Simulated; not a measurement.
# Work function of Ru(0001): what the settings cost and change, part 2 of 2

How far do functional and pseudopotentials move the work function of Ru(0001), and at what cost?

Plane-wave DFT, PBE, built-in PAW (the session's first sound run).

So far, work function, upper face (eV): step 2 (slab, setting PBE, built-in PAW (420 eV)) 5.07; step 5 (RPBE) 4.90; step 6 (r2SCAN) 5.08; step 7 (PBE JTH) 5.05; step 8 (PBE norm-conserving) 5.07.

## Step 9: Slab

This step: plane-wave DFT, LDA, norm-conserving.

The input, input.yaml:

```yaml
crystal:
  lattice:
    - [2.7, 0.0, 0.0]
    - [1.35, 2.3382685902, 0.0]
    - [0.0, 0.0, 30.8304]
  atoms:
    - { symbol: Ru, position: [0.0, 0.0, 0.2919196637] }
    - { symbol: Ru, position: [0.6666666667, 0.6666666667, 0.3612797758] }
    - { symbol: Ru, position: [0.0, 0.0, 0.4306398879] }
    - { symbol: Ru, position: [0.6666666667, 0.6666666667, 0.5] }
    - { symbol: Ru, position: [0.0, 0.0, 0.5693601121] }
    - { symbol: Ru, position: [0.6666666667, 0.6666666667, 0.6387202242] }
    - { symbol: Ru, position: [0.0, 0.0, 0.7080803363] }
kpoints:
  mp_grid: { grid: [17, 17, 1] }
hamiltonian:
  xc: lda
  pseudopotentials: { kind: nc }
scf:
  occupations: { method: fermi_dirac, width: 0.1 }
  convergence: { dr2_threshold: 1.0e-09 }
efield:
  axis: 3
  dipole_correction: true
  ramp_position: 0.97
  ramp_width: 0.06
output:
  write_potential: true
  write_density: true
  volumetric_format: npy
```

Command:

```bash
> dft run input.yaml --threads 4 --pin off --max-ram 6144MiB --backend cpu --events-out ev --progress --plain --runs-dir out
```

Numbers of over 12 decimals in the logs are rounded to 6 here.

Log:

```text
[...]
Crystal: 7 atoms, lattice volume = 194.642 Å³
Basis set: ecut = 1197.300995 eV, 18395 PW (Γ)
Bands: 68, of which v1, the nominal top of the filled ones, is band 56 counted from 1 (55 counted from 0)
Symmetry: 6 space group operations
k-points: 33 of 289 (time reversal used)
[...]
k-point 0: bands = [... 52 lower, 6.7695, 6.9994, 7.5492, 7.5492, 8.0955, 8.0955, 8.2268, 8.7361, ... 8 higher]
  k-point 1: bands = [... 52 lower, 6.8628, 7.0163, 7.4629, 7.4988, 7.9753, 8.0539, 8.0570, 8.7040, ... 8 higher]
  k-point 2: bands = [... 52 lower, 6.9293, 7.1323, 7.1339, 7.4451, 7.6255, 7.7766, 7.9895, 8.1606, ... 8 higher]
  k-point 32: bands = [... 52 lower, 7.5797, 8.1242, 8.9780, 9.3113, 9.3127, 9.6499, 9.7923, 9.8195, ... 8 higher]
[key lines of the parts left out:]
SCF converged after 9 iterations
Free energy (F): -19261.084285 eV
Fermi energy:    8.692378 eV
Dipole field:    D = -0.000001 V/Å  (p = -0.000001 e·Å, saw-weighted, corrected)
Work function:   Φ+ = 5.4308 eV   Φ− = 5.4308 eV
```

It took 2.6 min on 4 threads of Arm Neoverse N1, shared host; peak memory 2.6 GiB; 9.3 min of CPU time.

The work function is 5.431 eV, +0.364 eV from the run “PBE, built-in PAW (420 eV)”, at 4.8 times its CPU time.

## Step 10: Run, setting PBE, all layers relaxed

This step: plane-wave DFT, PBE, built-in PAW.

Changes to input.yaml since step 9:

```diff
@@ -16,4 +16,3 @@
 hamiltonian:
-  xc: lda
-  pseudopotentials: { kind: nc }
+  xc: pbe
 scf:
@@ -26,2 +25,5 @@
   ramp_width: 0.06
+relax:
+  f_tol: 0.01
+  max_steps: 40
 output:
```

Log:

```text
[...]
Crystal: 7 atoms, lattice volume = 194.642 Å³
Basis set: ecut = 420 eV, 3841 PW (Γ), exchange–correlation on 40×40×432 points (8 copies of the dense FFT grid, shifted against one another)
Bands: 68, of which v1, the nominal top of the filled ones, is band 56 counted from 1 (55 counted from 0)
Symmetry: 6 space group operations
[...]
- { symbol: Ru, position: [4.148620287891627e-19, 0, 0.292411] }
    - { symbol: Ru, position: [0.666667, 0.666667, 0.359729] }
    - { symbol: Ru, position: [-7.36523533351842e-19, 0, 0.429768] }
    - { symbol: Ru, position: [0.666667, 0.666667, 0.500000] }
    - { symbol: Ru, position: [7.365236211533038e-19, 0, 0.570232] }
    - { symbol: Ru, position: [0.666667, 0.666667, 0.640271] }
    - { symbol: Ru, position: [-4.1486204990718653e-19, 0, 0.707589] }
[key lines of the parts left out:]
SCF converged after 7 iterations
Free energy (F): -41148.844902 eV
Fermi energy:    8.974739 eV
Dipole field:    D = -0.000001 V/Å  (p = -0.000001 e·Å, saw-weighted, corrected)
Work function:   Φ+ = 5.0102 eV   Φ− = 5.0102 eV
```

Run time: 100 s. Hardware: 4 threads; peak memory 0.72 GiB; 5.6 min of CPU time.

The relaxation took 4 steps and lowered the energy by 0.047 eV; the largest force on the free atoms ends at 0.0053 eV/Å.

The work function is 5.010 eV, -0.056 eV from the run “PBE, built-in PAW (420 eV)”, at 2.9 times its CPU time.

## Step 11: Slab

This step: plane-wave DFT, PBE, fully relativistic PAW with spin-orbit coupling.

Changes to input.yaml since step 10:

```diff
@@ -17,2 +17,3 @@
   xc: pbe
+  pseudopotentials: { kind: paw_fr }
 scf:
@@ -25,5 +26,5 @@
   ramp_width: 0.06
-relax:
-  f_tol: 0.01
-  max_steps: 40
+magnetization:
+  noncollinear: true
+  spin_orbit: true
 output:
```

Log:

```text
[...]
non-collinear run that drives no moment, with spin-orbit: no starting moment large enough to seed its density (crystal.atoms[].spin), no starting occupations that ask for one, no magnetisation constraint and no magnetic field, so the semilocal B_xc is pinned to zero
Crystal: 7 atoms, lattice volume = 194.642 Å³
[...]
k-point 1: bands = [... 108 lower, 7.7162, 7.7162, 7.7980, 7.7980, 8.2342, 8.2342, 8.2869, 8.2869, ... 20 higher]
  k-point 2: bands = [... 108 lower, 7.4353, 7.4353, 7.7261, 7.7261, 7.8871, 7.8871, 8.0411, 8.0411, ... 20 higher]
  k-point 32: bands = [... 108 lower, 9.2130, 9.2250, 9.5371, 9.5526, 9.5855, 9.5882, 9.8746, 9.8982, ... 20 higher]
[key lines of the parts left out:]
SCF converged after 13 iterations
Magnetization: |M| = 0.0000 μB,  M = (+0.0000, +0.0000, +0.0000) μB
Free energy (F): -41159.817190 eV
Fermi energy:    8.944929 eV
Dipole field:    D = 0.000001 V/Å  (p = 0.000001 e·Å, saw-weighted, corrected)
Work function:   Φ+ = 5.0673 eV   Φ− = 5.0673 eV
```

Run time: 4.8 min. Hardware: 4 threads; peak memory 3 GiB.

The work function is 5.067 eV, +0.001 eV from the run “PBE, built-in PAW (420 eV)”, at 9.1 times its CPU time.

## Step 12: Comparing the runs

Times are for 4 threads of Arm Neoverse N1, shared host. The runs compared:

| no. | setting | work function, upper face (eV) | time | memory (GiB) |
| --- | --- | --- | --- | --- |
| 1 | PBE, built-in PAW (420 eV) | 5.067 | 37 s | 0.8 |
| 2 | LDA, built-in PAW (420 eV) | 5.428 | 36 s | 0.79 |
| 3 | PBEsol, built-in PAW (420 eV) | 5.200 | 37 s | 0.8 |
| 4 | RPBE, built-in PAW (420 eV) | 4.896 | 36 s | 0.8 |
| 5 | r2SCAN, built-in PAW (500 eV) | 5.080 | 73 s | 1.2 |
| 6 | PBE, JTH PAW (1800 eV) | 5.054 | 5.1 min | 5.2 |
| 7 | PBE, norm-conserving (1143 eV) | 5.069 | 2.8 min | 2.5 |
| 8 | LDA, norm-conserving (1197 eV) | 5.431 | 2.6 min | 2.6 |
| 9 | PBE, all layers relaxed | 5.010 | 100 s | 0.72 |
| 10 | PBE with spin-orbit coupling (420 eV) | 5.067 | 4.8 min | 3.0 |

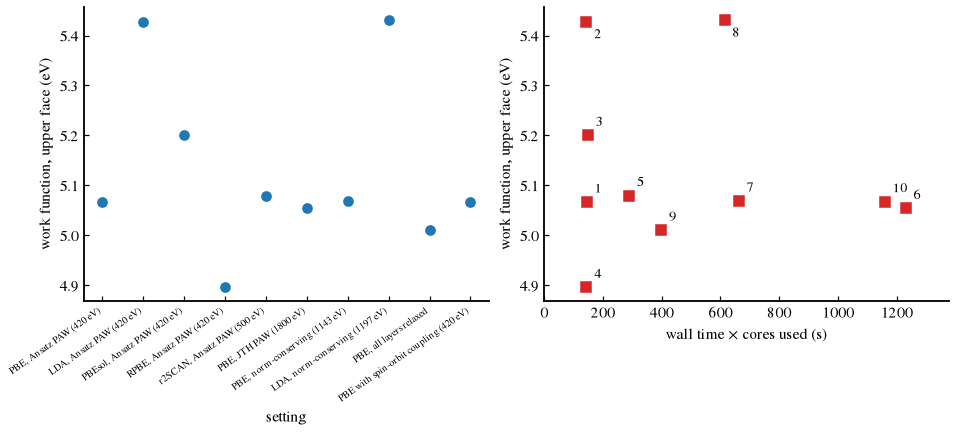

The series as plots; the last panel sets the first result against cost, with the runs numbered as in the table.

## Step 13: The same run with other settings

This step: plane-wave DFT, PBE, built-in PAW.

An input spoilt on purpose, to show how the run answers: it repeats the earlier run “PBE, built-in PAW (420 eV)” with efield.ramp_width from 0.06 to 0.9, and scf.max_iter set to 50; its output block differs too.

Changes to input.yaml since step 11:

```diff
@@ -17,3 +17,2 @@
   xc: pbe
-  pseudopotentials: { kind: paw_fr }
 scf:
@@ -21,2 +20,3 @@
   convergence: { dr2_threshold: 1.0e-09 }
+  max_iter: 50
 efield:
@@ -25,6 +25,3 @@
   ramp_position: 0.97
-  ramp_width: 0.06
-magnetization:
-  noncollinear: true
-  spin_orbit: true
+  ramp_width: 0.9
 output:
```

Log:

```text
Engine: dft, aarch64-unknown-linux-gnu
Pseudopotentials: kind: paw
Pseudopotential: Ru, paw, valence charge 16, recommended cutoff 420 eV (normal), Ru.paw
Functional definition: PBE
  parameter kappa = 0.804
  parameter beta = 0.066725
  exchange = pbe_x(kappa = kappa, mu = beta*pi^2/3)
  correlation = pbe_c(beta = beta)
Crystal: 7 atoms, lattice volume = 194.642 Å³
Basis set: ecut = 420 eV, 3841 PW (Γ)
Bands: 68, of which v1, the nominal top of the filled ones, is band 56 counted from 1 (55 counted from 0)
Symmetry: 6 space group operations
k-points: 33 of 289 (time reversal used)
Non-local potential: Ru, projectors of the file, l = 0: 3, l = 1: 2, l = 2: 2, l = 3: 1
PAW form: soft (Blöchl's): semilocal exchange-correlation on the pseudo side does not see the compensation charge
PAW one-centre angular grid: Ru, 590 points (default); XC on 64 Gauss nodes
Initial density: superposition of atomic densities (neutral atoms: chi_scale 0, normalization atom), corrected by the library's trained network
Initial wavefunctions: pseudopotential atomic-orbital guess
Functional: x = pbe(κ = 0.804, μ = 0.219515), c = pbe(β = 0.066725)
Error: efield: ion 0 (Ru) at fractional coordinate 0.2919 along the field axis lies inside the sawtooth ramp with 2 of the planes that the density is read on at each end, [0.9607, 0.8793] — the ramp must sit in vacuum (an ion there feels the fictitious reversed slope); set or move the ramp (efield.ramp_position / ramp_width) or move the geometry
```

Wall time 0.27 s (4 threads); peak memory 0.36 GiB.

The input was rejected at the start.

The program's message: “Error: efield: ion 0 (Ru) at fractional coordinate 0.2919 along the field axis lies inside the sawtooth ramp with 2 of the planes that the density is read on at each end, [0.9607, 0.8793] — the ramp m …”

The fault put into the input: a ramp so wide that it reaches the atoms.

## Step 14: What came out

* work function, PBE, built-in PAW (420 eV): 5.067 eV
* work function, LDA, built-in PAW (420 eV): 5.428 eV
* work function, RPBE, built-in PAW (420 eV): 4.896 eV
* work function, r2SCAN, built-in PAW (500 eV): 5.080 eV
* work function, LDA, norm-conserving (1197 eV): 5.431 eV
* work function, PBE, all layers relaxed: 5.010 eV
* work function, PBE with spin-orbit coupling (420 eV): 5.067 eV

What this shows: PBE on the default files gives 5.07 eV, and the settings tried spread the value from 4.90 to 5.43 eV. At one geometry LDA lies 0.36 eV above PBE. The choice of pseudopotentials moves the PBE value by 0.015 eV. Relaxing the layers changes it by -0.056 eV. Spin-orbit coupling, on the fully relativistic files, changes it by +0.00 eV. The ladder's slabs use the tabulated experimental lattice constant (two decimals; a low-temperature value for the alkali metals).

[Logs are printed without paths, hosts, clocks, repeated set-up lines and the standing remarks that a program may print on its own settings, such as how far it seeks lower states.]

[Hosts, paths, dates, database ids (printed as entryN), source tags and the programs' standing remarks are cut or masked in the printed files.]

[Maps of the electrostatic potential energy from the program leave out the sawtooth potential of an applied field or a dipole correction, so their vacuum need not be flat; planar profiles and work functions include it.]
